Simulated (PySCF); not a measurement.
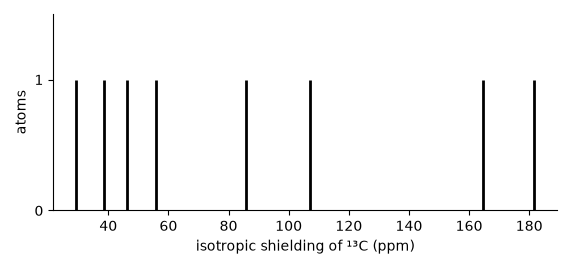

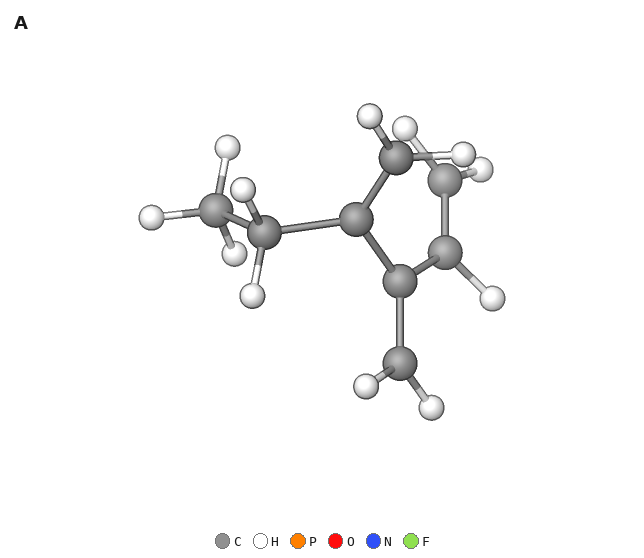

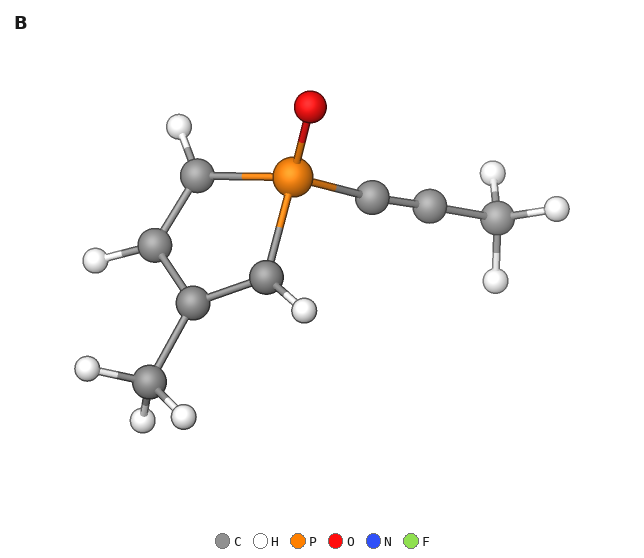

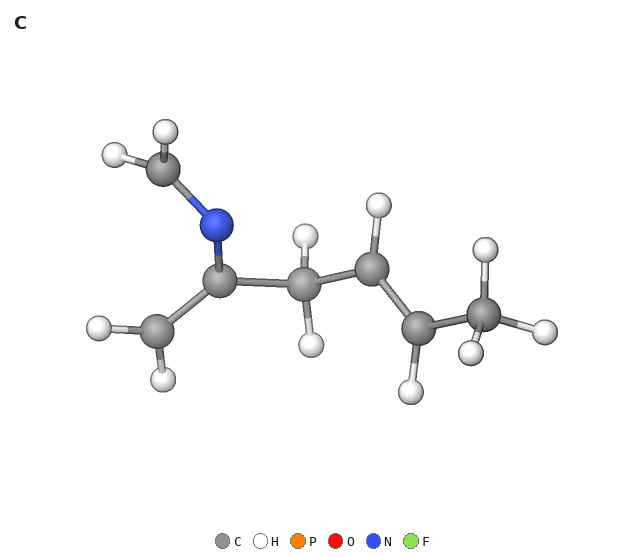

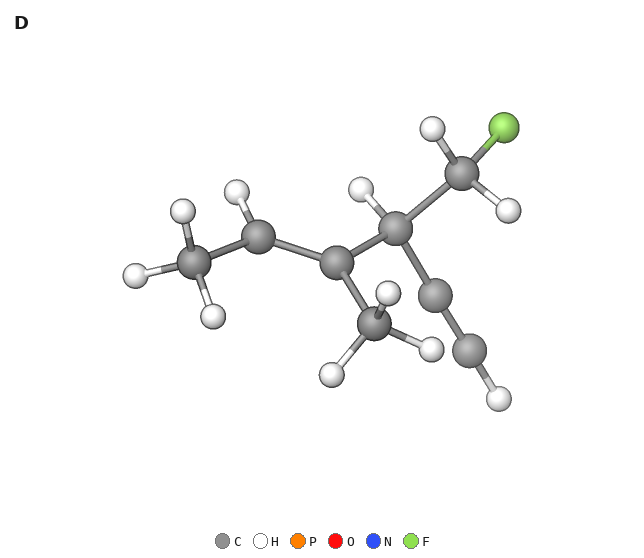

The sticks are computed shieldings of one of the molecules, for one fixed geometry (GFN2-xTB) with near-equal lines merged to their mean. Low shielding means a high chemical shift. Method: GIAO PBE0/pcSseg-1 NMR shielding, non-relativistic, gas phase (PySCF 2.14.0).

Question: Which molecule gives this pattern?

Answer: B, `CC#C[P@@]1(=O)C=CC(C)=C1`. Its 8 C atoms give lines at 29.3, 38.5, 46.3, 55.8, 85.9, 106.9, 164.7, 181.7 ppm.

The geometry is semi-empirical. Around P such bond lengths and angles can be off by a tenth of an ångström or more and by several degrees, and values that hang on the shape move with them.

Run times: 4 timed runs behind this (PBE0/pcSseg-1 NMR shielding; inputs of 19 to 20 atoms) took 24 to 57 s of wall time each, on one thread of Arm Neoverse V1 or Arm Neoverse V2. The hosts were shared with other jobs, which can slow a run.
